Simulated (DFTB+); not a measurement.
**Run report: CH3FOSn, energy and gradient calculation**

CH3FOSn, SMILES C[O][Sn][F], computed with GFN2-xTB, R-SCC, dispersion built in (DFTB+ 25.1).

The geometry comes from this level: GFN2-xTB.

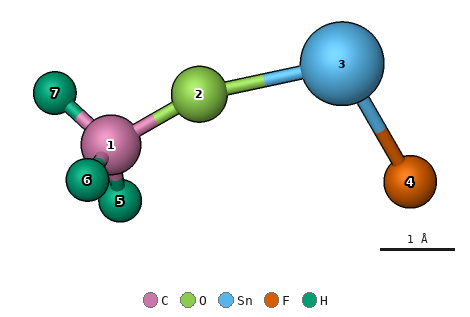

Fig. 1: The structure as given in the input (ball-and-stick view, seen at a tilt; atoms are numbered from 1 in the order of the input). Sticks mark near contacts. Bond lengths as drawn: C–H 1.09 Å, C–O 1.41 Å, F–Sn 2.09 Å and O–Sn 2.00 Å.

## Input (dftb_in.hsd)
```
Geometry = GenFormat {
  <<< "start.gen"
}
Hamiltonian = xTB {
  Method = "GFN2-xTB"
  MaxSCCIterations = 100
  Mixer = Anderson {
    MixingParameter = 0.2
  }
}
Analysis {
  PrintForces = Yes
}
Options {
  WriteResultsTag = Yes
}
InputVersion = 25.1
```

## File start.gen
```
7 C
C O Sn F H
   1  1      0.319070      1.029960      0.055160
   2  2      0.169390     -0.268780      0.586460
   3  3     -0.326840     -2.200430      0.707380
   4  4     -1.242070     -2.682320     -1.114420
   5  5      0.205460      1.020370     -1.029340
   6  5     -0.436530      1.690600      0.484420
   7  5      1.311520      1.410600      0.310330
```

Launched with:
```bash
dftb+ > output.log
```

## The program's output
```
|  DFTB+ development version (commit: a23bfb2)

Reading input file 'dftb_in.hsd'
Parser version: 14

--------------------------------------------------------------------------------

Processed input in HSD format written to 'dftb_pin.hsd'

Starting initialization...
--------------------------------------------------------------------------------
OpenMP threads:              1
Chosen random seed:          245543092
Current stacksize:           unlimited
Mode:                        Static calculation
Self consistent charges:     Yes
SCC-tolerance:                 0.100000E-04
Max. scc iterations:                    100
Shell resolved Hubbard:      Yes
Spin polarisation:           No
Nr. of up electrons:            12.000000
Nr. of down electrons:          12.000000
Periodic boundaries:         No
Electronic solver:           Relatively robust
Mixer:                       Anderson mixer
Mixing parameter:                  0.200000
Nr. of chrg. vectors to mix:              4
Max. SCC-cycles:                        100
tblite library version:      0.3.0
-> parametrization:          GFN2-xTB
-> repulsion:                Yes
-> dispersion:               Yes
-> halogen bonding:          No
-> electrostatics:           Yes
   -> isotropic:             Yes
   -> anisotropic:           Yes
   -> third-order:           Yes
Electronic temperature:              0.950045E-03 H      0.258520E-01 eV
Initial charges:             Set automatically (system chrg:   0.000E+00)
Included shells:             C:  s, p
                             O:  s, p
                            Sn:  s, p, d
                             F:  s, p
                             H:  s
Extra options:
                             Mulliken analysis
                             Force calculation
Force type                   original

--------------------------------------------------------------------------------

***  Geometry step: 0

 iSCC Total electronic   Diff electronic      SCC error
    1   -0.14438957E+02    0.00000000E+00    0.15232577E+01
    2   -0.14451281E+02   -0.14438957E+02    0.14960821E+01
    3   -0.14587943E+02   -0.12324118E-01    0.11637172E+01
    4   -0.14589095E+02   -0.13666157E+00    0.11613857E+01
    5   -0.14479409E+02   -0.11516706E-02    0.13658532E+01
    6   -0.14669273E+02    0.10968555E+00    0.56268427E+00
    7   -0.14717492E+02   -0.18986381E+00    0.24771652E+00
    8   -0.14715197E+02   -0.48219502E-01    0.17953212E+00
    9   -0.14717603E+02    0.22959448E-02    0.63375277E-01
   10   -0.14717756E+02   -0.24062613E-02    0.38346019E-01
   11   -0.14718038E+02   -0.15316774E-03    0.19773807E-01
   12   -0.14718107E+02   -0.28206564E-03    0.59082422E-02
   13   -0.14718137E+02   -0.68939036E-04    0.38098602E-02
   14   -0.14718138E+02   -0.29790842E-04    0.24983588E-02
   15   -0.14718130E+02   -0.89888898E-06    0.10961395E-02
   16   -0.14718126E+02    0.76169744E-05    0.91672987E-03
   17   -0.14718119E+02    0.42374497E-05    0.20859525E-03
   18   -0.14718118E+02    0.65937019E-05    0.10952773E-03
   19   -0.14718117E+02    0.15884730E-05    0.60738991E-04
   20   -0.14718117E+02    0.22133618E-06    0.28274067E-04
   21   -0.14718117E+02    0.33414343E-06    0.12155472E-04
   22   -0.14718117E+02    0.72346364E-07    0.68600529E-05

Total Energy:                      -14.6627022417 H         -398.9924 eV
Extrapolated to 0K:                -14.6627022417 H         -398.9924 eV
Total Mermin free energy:          -14.6627022417 H         -398.9924 eV
Force related energy:              -14.6627022417 H         -398.9924 eV

--------------------------------------------------------------------------------
--------------------------------------------------------------------------------
SCC                                    +       0.01 ( 82.9%)       0.03 ( 92.6%)
--------------------------------------------------------------------------------
Missing                                +       0.00 ( 17.1%)       0.00 (  7.4%)
Total                                  =       0.01 (100.0%)       0.03 (100.0%)
--------------------------------------------------------------------------------
```

## File detailed.out
```
Fermi distribution function

Calculation with static geometry

********************************************************************************
 iSCC Total electronic   Diff electronic      SCC error
   22   -0.14718117E+02    0.72346364E-07    0.68600529E-05
********************************************************************************

 Total charge:    -0.00000000

 Atomic gross charges (e)
 Atom           Charge
    1       0.04470538
    2      -0.42345355
    3       0.60521732
    4      -0.35893995
    5       0.04530439
    6       0.04368859
    7       0.04347782

Nr. of electrons (up):     24.00000000
Atom populations (up)
 Atom       Population
    1       3.95529462
    2       6.42345355
    3       3.39478268
    4       7.35893995
    5       0.95469561
    6       0.95631141
    7       0.95652218

l-shell populations (up)
 Atom Sh.   l       Population
    1   1   0       1.02633812
    1   2   1       2.92895650
    2   1   0       1.67394944
    2   2   1       4.74950411
    3   1   0       1.97085525
    3   2   1       0.91264094
    3   3   2       0.51128649
    4   1   0       1.80264848
    4   2   1       5.55629147
    5   1   0       0.95469561
    6   1   0       0.95631141
    7   1   0       0.95652218

Orbital populations (up)
 Atom Sh.   l   m       Population  Label
    1   1   0   0       1.02633812  s
    1   2   1  -1       0.85325220  p_y
    1   2   1   0       1.02752130  p_z
    1   2   1   1       1.04818300  p_x
    2   1   0   0       1.67394944  s
    2   2   1  -1       1.27445949  p_y
    2   2   1   0       1.72588688  p_z
    2   2   1   1       1.74915775  p_x
    3   1   0   0       1.97085525  s
    3   2   1  -1       0.33719373  p_y
    3   2   1   0       0.36148799  p_z
    3   2   1   1       0.21395922  p_x
    3   3   2  -2       0.10545044  d_xy
    3   3   2  -1       0.09100616  d_yz
    3   3   2   0       0.12597229  d_z2
    3   3   2   1       0.07857974  d_xz
    3   3   2   2       0.11027787  d_x2-y2
    4   1   0   0       1.80264848  s
    4   2   1  -1       1.89867953  p_y
    4   2   1   0       1.80097944  p_z
    4   2   1   1       1.85663250  p_x
    5   1   0   0       0.95469561  s
    6   1   0   0       0.95631141  s
    7   1   0   0       0.95652218  s

Fermi level:                        -0.3314293415 H           -9.0187 eV
Band energy:                       -13.1230449681 H         -357.0962 eV
TS:                                  0.0000000000 H            0.0000 eV
Band free energy (E-TS):           -13.1230449681 H         -357.0962 eV
Extrapolated E(0K):                -13.1230449681 H         -357.0962 eV
Input / Output electrons (q):     24.0000000000     24.0000000000

Energy H0:                         -14.7510051866 H         -401.3953 eV
Energy SCC:                          0.0328881942 H            0.8949 eV
Total Electronic energy:           -14.7181169924 H         -400.5003 eV
Repulsive energy:                    0.0586911593 H            1.5971 eV
Total energy:                      -14.6627022417 H         -398.9924 eV
Extrapolated to 0:                 -14.6627022417 H         -398.9924 eV
Total Mermin free energy:          -14.6627022417 H         -398.9924 eV
Force related energy:              -14.6627022417 H         -398.9924 eV

Non-constrained calculation

SCC converged

Total Forces
    1      0.000207168077     -0.000144599662      0.000220459658
    2      0.000083923086      0.000386326161     -0.000050377854
    3     -0.000063568469      0.000012254601     -0.000072766710
    4      0.000087396980     -0.000001277022      0.000036655391
    5     -0.000002334579     -0.000025742547     -0.000124983324
    6      0.000024114783      0.000031026773      0.000099945669
    7     -0.000336699878     -0.000257988305     -0.000108932830

Maximal derivative component:        0.386326E-03 au

Dipole moment:    0.59895361   -0.47782640    1.71624380 au
Dipole moment:    1.52238833   -1.21451367    4.36225696 Debye
```

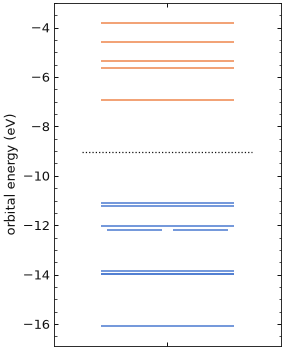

Fig. 2: Orbital energies near the frontier; the dotted line parts filled from empty levels, and levels within 0.02 eV of each other stand side by side. Highest filled −11.10 eV, lowest empty −6.94 eV, 4.16 eV apart.

## Summary

- outcome: converged
- Mermin free energy: −14.662702 hartree
- basis functions: 24
- largest force: 0.023 eV/Å
- HOMO: −11.10 eV
- LUMO: −6.94 eV
- dipole moment: 4.78 D
- hardware: 1 thread of AMD EPYC (Zen 5), 32 GiB of memory available, shared host
- peak memory: 0.072 GiB

## Remarks

Settings noted for this run: mixer_damping.

Cost: the DFTB+ run behind this (7 atoms in its input) needed 0.06 s on one thread of AMD EPYC 9R45 (Zen 5). The machine was shared, so the time is rough.
